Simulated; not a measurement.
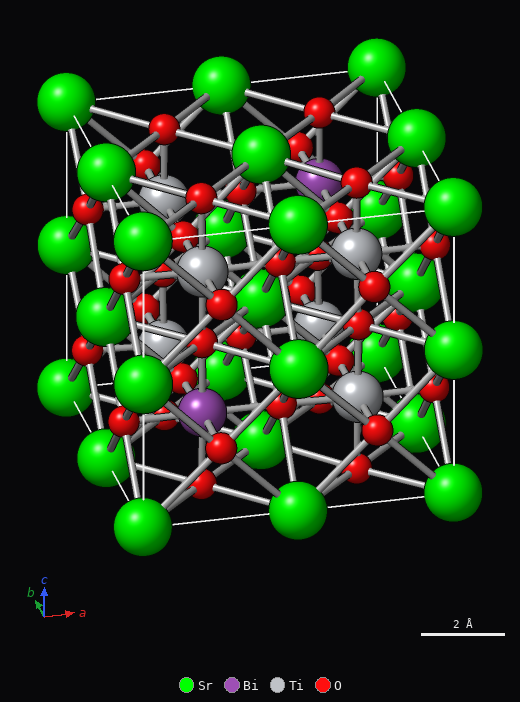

The structure as given in the input (ball-and-stick view of the cell of the calculation, seen at an oblique angle).

**Geometry relaxation of Sr8Bi2Ti6O24 (part 1 of 2)**

Sr8Bi2Ti6O24 (defect cell, 40 atoms in the cell), computed with DFT, PBEsol, PAW, plane waves.

Log
```
Pseudopotentials: kind: paw
Functional definition: PBEsol
  exchange = pbesol_x
  correlation = pbesol_c
Crystal: 40 atoms, lattice volume = 471.423 Å³
Basis set: ecut = 420 eV, 9171 PW (Γ), exchange–correlation on 108×108×108 points (8 copies of the dense FFT grid, shifted against one another)
Bands: 203, of which v1, the nominal top of the filled ones, is band 163 counted from 1 (162 counted from 0)
Symmetry: 1 space group operations
k-points: 1
Non-local potential: Sr, projectors of the file, l = 0: 3, l = 1: 2, l = 2: 2
Non-local potential: Bi, projectors of the file, l = 0: 2, l = 1: 2, l = 2: 2, l = 3: 2
Non-local potential: Ti, projectors of the file, l = 0: 3, l = 1: 2, l = 2: 3, l = 3: 1
Non-local potential: O, projectors of the file, l = 0: 2, l = 1: 2, l = 2: 1
PAW form: soft (Blöchl's): semilocal exchange-correlation on the pseudo side does not see the compensation charge
PAW frozen core: Sr, regenerated for the run's functional, and the local potential with it (the file was generated under x = pbe(κ = 0.804, μ = 0.2195149727645171), c = pbe(β = 0.06672455060314922))
PAW frozen core: Bi, regenerated for the run's functional, and the local potential with it (the file was generated under x = pbe(κ = 0.804, μ = 0.2195149727645171), c = pbe(β = 0.06672455060314922))
PAW frozen core: Ti, regenerated for the run's functional, and the local potential with it (the file was generated under x = pbe(κ = 0.804, μ = 0.2195149727645171), c = pbe(β = 0.06672455060314922))
PAW frozen core: O, regenerated for the run's functional, and the local potential with it (the file was generated under x = pbe(κ = 0.804, μ = 0.2195149727645171), c = pbe(β = 0.06672455060314922))
PAW one-centre angular grid: Sr, 110 points (default); XC on 64 Gauss nodes
PAW one-centre angular grid: Bi, 590 points (default); XC on 64 Gauss nodes
PAW one-centre angular grid: Ti, 590 points (default); XC on 64 Gauss nodes
PAW one-centre angular grid: O, 110 points (default); XC on 64 Gauss nodes
Initial density: superposition of atomic densities (neutral atoms: chi_scale 0, normalization atom), corrected by the library's trained network
Initial wavefunctions: pseudopotential atomic-orbital guess
Functional: x = pbesol(κ = 0.804, μ = 0.12345679012345678), c = pbesol(β = 0.046)
SCF iter   1: F=—  HF=-80772.862789 eV  |F-HF|=—  |Δ(HF+E_count)|=         —  Δρ=2.43e-2  dr2=2.72e0  ethr=1.77e-3  ⟨swp⟩=7.0  Hψ=907  notcnv=0  defer=16
preconditioner: auto → Resta (q_TF=auto, 2.566 Å⁻¹)  ε∞=4.8  [insulator: Δε(μ)=0.074 eV  Ē_g=14.115 eV  σ=0.010 eV  W_gap=0.95  n_scr=146 (ndim 8)  ℏωp=27.7 eV  f_vac=0.000  D(μ)=9.28/eV (n_scr^D=56)  ε∞_Penn≈4.8]
SCF iter   2: F=—  HF=-80772.401920 eV  |F-HF|=—  |Δ(HF+E_count)|=   4.61e-1  Δρ=7.75e-3  dr2=4.00e-1  ethr=8.34e-4  ⟨swp⟩=3.0  Hψ=320  notcnv=0  defer=27
SCF iter   3: F=—  HF=-80772.343402 eV  |F-HF|=—  |Δ(HF+E_count)|=   5.85e-2  Δρ=2.39e-3  dr2=3.07e-2  ethr=1.23e-4  ⟨swp⟩=3.0  Hψ=261  notcnv=0  defer=27
SCF iter   4: F=—  HF=-80772.338663 eV  |F-HF|=—  |Δ(HF+E_count)|=   4.74e-3  Δρ=1.73e-3  dr2=1.10e-2  ethr=9.43e-6  ⟨swp⟩=3.0  Hψ=269  notcnv=0  defer=27
SCF iter   5: F=—  HF=-80772.337605 eV  |F-HF|=—  |Δ(HF+E_count)|=   1.06e-3  Δρ=1.08e-3  dr2=6.58e-3  ethr=3.37e-6  ⟨swp⟩=2.0  Hψ=213  notcnv=0  defer=27
SCF iter   6: F=—  HF=-80772.337335 eV  |F-HF|=—  |Δ(HF+E_count)|=   2.70e-4  Δρ=2.77e-4  dr2=2.39e-4  ethr=2.02e-6  ⟨swp⟩=1.0  Hψ=176  notcnv=0  defer=27
SCF iter   7: F=—  HF=-80772.337306 eV  |F-HF|=—  |Δ(HF+E_count)|=   2.93e-5  Δρ=1.06e-4  dr2=7.30e-5  ethr=7.32e-8  ⟨swp⟩=2.0  Hψ=249  notcnv=0  defer=27
SCF iter   8: F=-80772.337299 eV  HF=-80772.337305 eV  |F-HF|=5.36e-6  |Δ(HF+E_count)|=   1.17e-6  Δρ=3.22e-5  dr2=7.69e-6  ethr=6.90e-9  ⟨swp⟩=16.0  Hψ=1172  notcnv=0
SCF 1 converged in 8 iterations: F = -80772.337299 eV  dr2 = 7.69e-6
  greatest PAW one-centre occupation: 0.999 electrons in one spin orbital (limit 2), on the Ti atom at site 11 (counted from 0), in its partial waves of l = 0
relax step   1: F+E_penalty+E_count = -80772.33729937 eV  Δ(F+E_penalty+E_count) = +0.000e0 eV  max|allowed force component| = 3.308e0 eV/Å  Δτ_max = 0.0000 Å  (8 SCF iters, dr2 threshold 2.25e-5 eV, accepted)
Initial density: handed on by an earlier stage of this run
Initial wavefunctions: those handed on with the density
iter 1 solved again at ethr=1.31e-3 eV; its pass at ethr=3.10e-3 eV (dr2=4.26e0 eV) is discarded
SCF iter   1: F=—  HF=-80773.978991 eV  |F-HF|=—  |Δ(HF+E_count)|=         —  Δρ=2.00e-2  dr2=4.28e0  ethr=1.31e-3  ⟨swp⟩=1.0  Hψ=742  notcnv=0  defer=27
preconditioner: auto → Resta (q_TF=auto, 2.566 Å⁻¹)  ε∞=4.7  [insulator: Δε(μ)=0.135 eV  Ē_g=14.348 eV  σ=0.010 eV  W_gap=1.00  n_scr=146 (ndim 8)  ℏωp=27.7 eV  f_vac=0.000  D(μ)=0.47/eV (n_scr^D=0)  ε∞_Penn≈4.7]
SCF iter   2: F=—  HF=-80773.666939 eV  |F-HF|=—  |Δ(HF+E_count)|=   3.12e-1  Δρ=1.69e-2  dr2=2.88e0  ethr=1.31e-3  ⟨swp⟩=2.0  Hψ=176  notcnv=0  defer=27
SCF iter   3: F=—  HF=-80773.546548 eV  |F-HF|=—  |Δ(HF+E_count)|=   1.20e-1  Δρ=1.07e-2  dr2=1.47e0  ethr=8.84e-4  ⟨swp⟩=2.0  Hψ=174  notcnv=0  defer=27
SCF iter   4: F=—  HF=-80773.472015 eV  |F-HF|=—  |Δ(HF+E_count)|=   7.45e-2  Δρ=2.26e-3  dr2=1.80e-2  ethr=4.51e-4  ⟨swp⟩=2.0  Hψ=178  notcnv=0  defer=28
SCF iter   5: F=—  HF=-80773.468606 eV  |F-HF|=—  |Δ(HF+E_count)|=   3.41e-3  Δρ=1.80e-3  dr2=3.96e-2  ethr=5.52e-6  ⟨swp⟩=2.0  Hψ=387  notcnv=0  defer=33
SCF iter   6: F=—  HF=-80773.467292 eV  |F-HF|=—  |Δ(HF+E_count)|=   1.31e-3  Δρ=3.70e-4  dr2=8.64e-4  ethr=5.52e-6  ⟨swp⟩=2.0  Hψ=171  notcnv=0  defer=33
SCF iter   7: F=—  HF=-80773.467165 eV  |F-HF|=—  |Δ(HF+E_count)|=   1.27e-4  Δρ=2.79e-4  dr2=8.87e-4  ethr=2.65e-7  ⟨swp⟩=2.0  Hψ=242  notcnv=0  defer=33
SCF iter   8: F=-80773.467131 eV  HF=-80773.467143 eV  |F-HF|=1.21e-5  |Δ(HF+E_count)|=   2.25e-5  Δρ=4.18e-5  dr2=1.58e-5  ethr=3.07e-8  ⟨swp⟩=13.0  Hψ=1076  notcnv=0
SCF 2 converged in 8 iterations: F = -80773.467131 eV  dr2 = 1.58e-5
relax step   2: F+E_penalty+E_count = -80773.46713057 eV  Δ(F+E_penalty+E_count) = -1.130e0 eV  max|allowed force component| = 1.851e0 eV/Å  Δτ_max = 0.1628 Å  (8 SCF iters, dr2 threshold 1.00e-4 eV, accepted)
preconditioner: auto → Resta (q_TF=auto, 2.566 Å⁻¹)  ε∞=4.8  [insulator: Δε(μ)=0.082 eV  Ē_g=14.218 eV  σ=0.010 eV  W_gap=0.97  n_scr=146 (ndim 8)  ℏωp=27.7 eV  f_vac=0.000  D(μ)=6.32/eV (n_scr^D=26)  ε∞_Penn≈4.8]
relax step   3: F+E_penalty+E_count = -80773.74046873 eV  Δ(F+E_penalty+E_count) = -2.733e-1 eV  max|allowed force component| = 1.465e0 eV/Å  Δτ_max = 0.2000 Å  (7 SCF iters, dr2 threshold 1.00e-4 eV, accepted)
preconditioner: auto → Resta (q_TF=auto, 2.566 Å⁻¹)  ε∞=4.8  [insulator: Δε(μ)=0.082 eV  Ē_g=14.206 eV  σ=0.010 eV  W_gap=0.97  n_scr=146 (ndim 8)  ℏωp=27.7 eV  f_vac=0.000  D(μ)=6.38/eV (n_scr^D=26)  ε∞_Penn≈4.8]
relax step   4: F+E_penalty+E_count = -80774.49370434 eV  Δ(F+E_penalty+E_count) = -7.532e-1 eV  max|allowed force component| = 5.303e-1 eV/Å  Δτ_max = 0.2000 Å  (7 SCF iters, dr2 threshold 1.00e-4 eV, accepted)
preconditioner: auto → Resta (q_TF=auto, 2.566 Å⁻¹)  ε∞=4.8  [insulator: Δε(μ)=0.090 eV  Ē_g=14.141 eV  σ=0.010 eV  W_gap=0.98  n_scr=146 (ndim 8)  ℏωp=27.7 eV  f_vac=0.000  D(μ)=4.25/eV (n_scr^D=18)  ε∞_Penn≈4.8]
relax step   5: F+E_penalty+E_count = -80775.09611431 eV  Δ(F+E_penalty+E_count) = -6.024e-1 eV  max|allowed force component| = 9.298e-1 eV/Å  Δτ_max = 0.2000 Å  (7 SCF iters, dr2 threshold 3.69e-5 eV, accepted)
preconditioner: auto → Resta (q_TF=auto, 2.566 Å⁻¹)  ε∞=4.9  [insulator: Δε(μ)=0.262 eV  Ē_g=13.990 eV  σ=0.010 eV  W_gap=1.00  n_scr=146 (ndim 8)  ℏωp=27.7 eV  f_vac=0.000  D(μ)=0.00/eV (n_scr^D=0)  ε∞_Penn≈4.9]
relax step   6: F+E_penalty+E_count = -80775.51905878 eV  Δ(F+E_penalty+E_count) = -4.229e-1 eV  max|allowed force component| = 6.366e-1 eV/Å  Δτ_max = 0.1952 Å  (9 SCF iters, dr2 threshold 1.00e-4 eV, accepted)
preconditioner: auto → Resta (q_TF=auto, 2.566 Å⁻¹)  ε∞=4.9  [insulator: Δε(μ)=0.373 eV  Ē_g=13.975 eV  σ=0.010 eV  W_gap=1.00  n_scr=146 (ndim 8)  ℏωp=27.7 eV  f_vac=0.000  D(μ)=0.00/eV (n_scr^D=0)  ε∞_Penn≈4.9]
relax step   7: F+E_penalty+E_count = -80775.72150017 eV  Δ(F+E_penalty+E_count) = -2.024e-1 eV  max|allowed force component| = 6.638e-1 eV/Å  Δτ_max = 0.2000 Å  (9 SCF iters, dr2 threshold 1.00e-4 eV, accepted)
preconditioner: auto → Resta (q_TF=auto, 2.566 Å⁻¹)  ε∞=4.9  [insulator: Δε(μ)=0.604 eV  Ē_g=14.018 eV  σ=0.010 eV  W_gap=1.00  n_scr=146 (ndim 8)  ℏωp=27.7 eV  f_vac=0.000  D(μ)=0.00/eV (n_scr^D=0)  ε∞_Penn≈4.9]
relax step   8: F+E_penalty+E_count = -80775.75291430 eV  Δ(F+E_penalty+E_count) = -3.141e-2 eV  max|allowed force component| = 7.639e-1 eV/Å  Δτ_max = 0.0902 Å  (7 SCF iters, dr2 threshold 1.00e-4 eV, accepted)
preconditioner: auto → Resta (q_TF=auto, 2.566 Å⁻¹)  ε∞=4.9  [insulator: Δε(μ)=0.625 eV  Ē_g=14.009 eV  σ=0.010 eV  W_gap=1.00  n_scr=146 (ndim 8)  ℏωp=27.7 eV  f_vac=0.000  D(μ)=0.00/eV (n_scr^D=0)  ε∞_Penn≈4.9]
relax step   9: F+E_penalty+E_count = -80775.94884881 eV  Δ(F+E_penalty+E_count) = -1.959e-1 eV  max|allowed force component| = 4.921e-1 eV/Å  Δτ_max = 0.0515 Å  (6 SCF iters, dr2 threshold 1.00e-4 eV, accepted)
preconditioner: auto → Resta (q_TF=auto, 2.566 Å⁻¹)  ε∞=4.9  [insulator: Δε(μ)=2.127 eV  Ē_g=13.986 eV  σ=0.010 eV  W_gap=1.00  n_scr=146 (ndim 8)  ℏωp=27.7 eV  f_vac=0.000  D(μ)=0.00/eV (n_scr^D=0)  ε∞_Penn≈4.9]
relax step  10: F+E_penalty+E_count = -80774.75981851 eV  Δ(F+E_penalty+E_count) = +1.189e0 eV  max|allowed force component| = 3.004e0 eV/Å  Δτ_max = 0.1925 Å  (6 SCF iters, dr2 threshold 1.00e-4 eV, rejected (line search))
preconditioner: auto → Resta (q_TF=auto, 2.566 Å⁻¹)  ε∞=4.9  [insulator: Δε(μ)=0.785 eV  Ē_g=14.013 eV  σ=0.010 eV  W_gap=1.00  n_scr=146 (ndim 8)  ℏωp=27.7 eV  f_vac=0.000  D(μ)=0.00/eV (n_scr^D=0)  ε∞_Penn≈4.9]
relax step  11: F+E_penalty+E_count = -80776.02213561 eV  Δ(F+E_penalty+E_count) = -7.329e-2 eV  max|allowed force component| = 2.796e-1 eV/Å  Δτ_max = 0.0751 Å  (8 SCF iters, accepted)
preconditioner: auto → Resta (q_TF=auto, 2.566 Å⁻¹)  ε∞=4.9  [insulator: Δε(μ)=0.878 eV  Ē_g=14.005 eV  σ=0.010 eV  W_gap=1.00  n_scr=146 (ndim 8)  ℏωp=27.7 eV  f_vac=0.000  D(μ)=0.00/eV (n_scr^D=0)  ε∞_Penn≈4.9]
relax step  12: F+E_penalty+E_count = -80776.10597419 eV  Δ(F+E_penalty+E_count) = -8.384e-2 eV  max|allowed force component| = 3.439e-1 eV/Å  Δτ_max = 0.1000 Å  (6 SCF iters, dr2 threshold 2.52e-5 eV, accepted)
preconditioner: auto → Resta (q_TF=auto, 2.566 Å⁻¹)  ε∞=4.9  [insulator: Δε(μ)=0.105 eV  Ē_g=13.975 eV  σ=0.010 eV  W_gap=0.99  n_scr=146 (ndim 8)  ℏωp=27.7 eV  f_vac=0.000  D(μ)=2.04/eV (n_scr^D=6)  ε∞_Penn≈4.9]
relax step  13: F+E_penalty+E_count = -80776.06272909 eV  Δ(F+E_penalty+E_count) = +4.325e-2 eV  max|allowed force component| = 7.063e-1 eV/Å  Δτ_max = 0.1500 Å  (6 SCF iters, dr2 threshold 3.82e-5 eV, rejected (line search))
preconditioner: auto → Resta (q_TF=auto, 2.566 Å⁻¹)  ε∞=4.9  [insulator: Δε(μ)=0.613 eV  Ē_g=14.012 eV  σ=0.010 eV  W_gap=1.00  n_scr=146 (ndim 8)  ℏωp=27.7 eV  f_vac=0.000  D(μ)=0.00/eV (n_scr^D=0)  ε∞_Penn≈4.9]
relax step  14: F+E_penalty+E_count = -80776.16332433 eV  Δ(F+E_penalty+E_count) = -5.735e-2 eV  max|allowed force component| = 2.102e-1 eV/Å  Δτ_max = 0.0733 Å  (7 SCF iters, accepted)
preconditioner: auto → Resta (q_TF=auto, 2.566 Å⁻¹)  ε∞=4.9  [insulator: Δε(μ)=0.524 eV  Ē_g=13.989 eV  σ=0.010 eV  W_gap=1.00  n_scr=146 (ndim 8)  ℏωp=27.7 eV  f_vac=0.000  D(μ)=0.00/eV (n_scr^D=0)  ε∞_Penn≈4.9]
relax step  15: F+E_penalty+E_count = -80776.17546185 eV  Δ(F+E_penalty+E_count) = -1.214e-2 eV  max|allowed force component| = 2.261e-1 eV/Å  Δτ_max = 0.0633 Å  (6 SCF iters, dr2 threshold 1.65e-5 eV, accepted)
preconditioner: auto → Resta (q_TF=auto, 2.566 Å⁻¹)  ε∞=4.9  [insulator: Δε(μ)=1.071 eV  Ē_g=14.010 eV  σ=0.010 eV  W_gap=1.00  n_scr=146 (ndim 8)  ℏωp=27.7 eV  f_vac=0.000  D(μ)=0.00/eV (n_scr^D=0)  ε∞_Penn≈4.9]
relax step  16: F+E_penalty+E_count = -80776.16027817 eV  Δ(F+E_penalty+E_count) = +1.518e-2 eV  max|allowed force component| = 3.159e-1 eV/Å  Δτ_max = 0.0987 Å  (6 SCF iters, dr2 threshold 1.91e-5 eV, rejected (line search))
preconditioner: auto → Resta (q_TF=auto, 2.566 Å⁻¹)  ε∞=4.9  [insulator: Δε(μ)=0.603 eV  Ē_g=14.016 eV  σ=0.010 eV  W_gap=1.00  n_scr=146 (ndim 8)  ℏωp=27.7 eV  f_vac=0.000  D(μ)=0.00/eV (n_scr^D=0)  ε∞_Penn≈4.9]
relax step  17: F+E_penalty+E_count = -80776.20416005 eV  Δ(F+E_penalty+E_count) = -2.870e-2 eV  max|allowed force component| = 1.171e-1 eV/Å  Δτ_max = 0.0481 Å  (7 SCF iters, accepted)
preconditioner: auto → Resta (q_TF=auto, 2.566 Å⁻¹)  ε∞=4.9  [insulator: Δε(μ)=0.746 eV  Ē_g=14.018 eV  σ=0.010 eV  W_gap=1.00  n_scr=146 (ndim 8)  ℏωp=27.7 eV  f_vac=0.000  D(μ)=0.00/eV (n_scr^D=0)  ε∞_Penn≈4.9]
relax step  18: F+E_penalty+E_count = -80776.21166419 eV  Δ(F+E_penalty+E_count) = -7.504e-3 eV  max|allowed force component| = 1.755e-1 eV/Å  Δτ_max = 0.0563 Å  (6 SCF iters, dr2 threshold 3.68e-6 eV, accepted)
preconditioner: auto → Resta (q_TF=auto, 2.566 Å⁻¹)  ε∞=4.9  [insulator: Δε(μ)=0.733 eV  Ē_g=14.019 eV  σ=0.010 eV  W_gap=1.00  n_scr=146 (ndim 8)  ℏωp=27.7 eV  f_vac=0.000  D(μ)=0.00/eV (n_scr^D=0)  ε∞_Penn≈4.9]
relax step  19: F+E_penalty+E_count = -80776.21485214 eV  Δ(F+E_penalty+E_count) = -3.188e-3 eV  max|allowed force component| = 9.028e-2 eV/Å  Δτ_max = 0.0099 Å  (6 SCF iters, dr2 threshold 8.27e-6 eV, accepted)
preconditioner: auto → Resta (q_TF=auto, 2.566 Å⁻¹)  ε∞=4.9  [insulator: Δε(μ)=0.694 eV  Ē_g=14.022 eV  σ=0.010 eV  W_gap=1.00  n_scr=146 (ndim 8)  ℏωp=27.7 eV  f_vac=0.000  D(μ)=0.00/eV (n_scr^D=0)  ε∞_Penn≈4.9]
relax step  20: F+E_penalty+E_count = -80776.21498930 eV  Δ(F+E_penalty+E_count) = -1.372e-4 eV  max|allowed force component| = 1.977e-1 eV/Å  Δτ_max = 0.1266 Å  (6 SCF iters, dr2 threshold 2.16e-6 eV, accepted)
preconditioner: auto → Resta (q_TF=auto, 2.566 Å⁻¹)  ε∞=4.9  [insulator: Δε(μ)=0.703 eV  Ē_g=14.019 eV  σ=0.010 eV  W_gap=1.00  n_scr=146 (ndim 8)  ℏωp=27.7 eV  f_vac=0.000  D(μ)=0.00/eV (n_scr^D=0)  ε∞_Penn≈4.9]
relax step  21: F+E_penalty+E_count = -80776.22175857 eV  Δ(F+E_penalty+E_count) = -6.769e-3 eV  max|allowed force component| = 6.478e-2 eV/Å  Δτ_max = 0.0270 Å  (6 SCF iters, dr2 threshold 1.03e-5 eV, accepted)
preconditioner: auto → Resta (q_TF=auto, 2.566 Å⁻¹)  ε∞=4.9  [insulator: Δε(μ)=0.706 eV  Ē_g=14.025 eV  σ=0.010 eV  W_gap=1.00  n_scr=146 (ndim 8)  ℏωp=27.7 eV  f_vac=0.000  D(μ)=0.00/eV (n_scr^D=0)  ε∞_Penn≈4.9]
relax step  22: F+E_penalty+E_count = -80776.22857549 eV  Δ(F+E_penalty+E_count) = -6.817e-3 eV  max|allowed force component| = 6.326e-2 eV/Å  Δτ_max = 0.0643 Å  (7 SCF iters, accepted)
preconditioner: auto → Resta (q_TF=auto, 2.566 Å⁻¹)  ε∞=4.9  [insulator: Δε(μ)=0.732 eV  Ē_g=14.023 eV  σ=0.010 eV  W_gap=1.00  n_scr=146 (ndim 8)  ℏωp=27.7 eV  f_vac=0.000  D(μ)=0.00/eV (n_scr^D=0)  ε∞_Penn≈4.9]
relax step  23: F+E_penalty+E_count = -80776.22976928 eV  Δ(F+E_penalty+E_count) = -1.194e-3 eV  max|allowed force component| = 4.474e-2 eV/Å  Δτ_max = 0.0115 Å  (6 SCF iters, accepted)
preconditioner: auto → Resta (q_TF=auto, 2.566 Å⁻¹)  ε∞=4.9  [insulator: Δε(μ)=0.343 eV  Ē_g=14.021 eV  σ=0.010 eV  W_gap=1.00  n_scr=146 (ndim 8)  ℏωp=27.7 eV  f_vac=0.000  D(μ)=0.00/eV (n_scr^D=0)  ε∞_Penn≈4.9]
SCF iter   6: F=-80776.197807 eV  HF=-80776.197807 eV  |F-HF|=2.24e-8  |Δ(HF+E_count)|=   1.85e-7  Δρ=4.38e-6  dr2=7.26e-8  ethr=2.46e-10  ⟨swp⟩=12.0  Hψ=1022  notcnv=0
SCF 24 converged in 6 iterations: F = -80776.197807 eV  dr2 = 7.26e-8
  greatest PAW one-centre occupation: 0.999 electrons in one spin orbital (limit 2), on the Ti atom at site 14 (counted from 0), in its partial waves of l = 0
relax step  24: F+E_penalty+E_count = -80776.19780722 eV  Δ(F+E_penalty+E_count) = +3.196e-2 eV  max|allowed force component| = 3.872e-1 eV/Å  Δτ_max = 0.0549 Å  (6 SCF iters, dr2 threshold 1.00e-6 eV, rejected (line search))
SCF iter   1: F=—  HF=-80776.231998 eV  |F-HF|=—  |Δ(HF+E_count)|=         —  Δρ=1.99e-3  dr2=1.20e-2  ethr=3.57e-5  ⟨swp⟩=3.0  Hψ=389  notcnv=0  defer=30
preconditioner: auto → Resta (q_TF=auto, 2.566 Å⁻¹)  ε∞=4.9  [insulator: Δε(μ)=0.670 eV  Ē_g=14.024 eV  σ=0.010 eV  W_gap=1.00  n_scr=146 (ndim 8)  ℏωp=27.7 eV  f_vac=0.000  D(μ)=0.00/eV (n_scr^D=0)  ε∞_Penn≈4.9]
SCF iter   2: F=—  HF=-80776.230285 eV  |F-HF|=—  |Δ(HF+E_count)|=   1.71e-3  Δρ=1.01e-3  dr2=3.41e-3  ethr=3.67e-6  ⟨swp⟩=2.0  Hψ=362  notcnv=0  defer=36
SCF iter   3: F=—  HF=-80776.229628 eV  |F-HF|=—  |Δ(HF+E_count)|=   6.57e-4  Δρ=1.78e-4  dr2=1.49e-4  ethr=1.05e-6  ⟨swp⟩=2.0  Hψ=295  notcnv=0  defer=36
SCF iter   4: F=—  HF=-80776.229634 eV  |F-HF|=—  |Δ(HF+E_count)|=   6.20e-6  Δρ=4.52e-5  dr2=8.73e-6  ethr=4.57e-8  ⟨swp⟩=2.0  Hψ=264  notcnv=0  defer=36
SCF iter   5: F=—  HF=-80776.230391 eV  |F-HF|=—  |Δ(HF+E_count)|=   7.57e-4  Δρ=1.26e-5  dr2=6.34e-7  ethr=2.68e-9  ⟨swp⟩=2.0  Hψ=330  notcnv=0  defer=36
SCF iter   6: F=-80776.230391 eV  HF=-80776.230391 eV  |F-HF|=1.78e-8  |Δ(HF+E_count)|=   1.19e-7  Δρ=3.80e-6  dr2=5.31e-8  ethr=3.07e-11  ⟨swp⟩=14.0  Hψ=1109  notcnv=0
SCF 25 converged in 6 iterations: F = -80776.230391 eV  dr2 = 5.31e-8
relax step  25: F+E_penalty+E_count = -80776.23039070 eV  Δ(F+E_penalty+E_count) = -6.214e-4 eV  max|allowed force component| = 3.062e-2 eV/Å  Δτ_max = 0.0061 Å  (6 SCF iters, accepted)
```

Cost: the PBEsol relaxation behind this (40 atoms in its input) took 67 s on 8 threads of Intel Xeon Platinum 8488C. Launch command: `dft run in.yaml --threads 8 --pin off --max-ram 13300MiB --runs-dir r --events-out ev --progress --plain`. The host was shared with other jobs. The program was a development build.
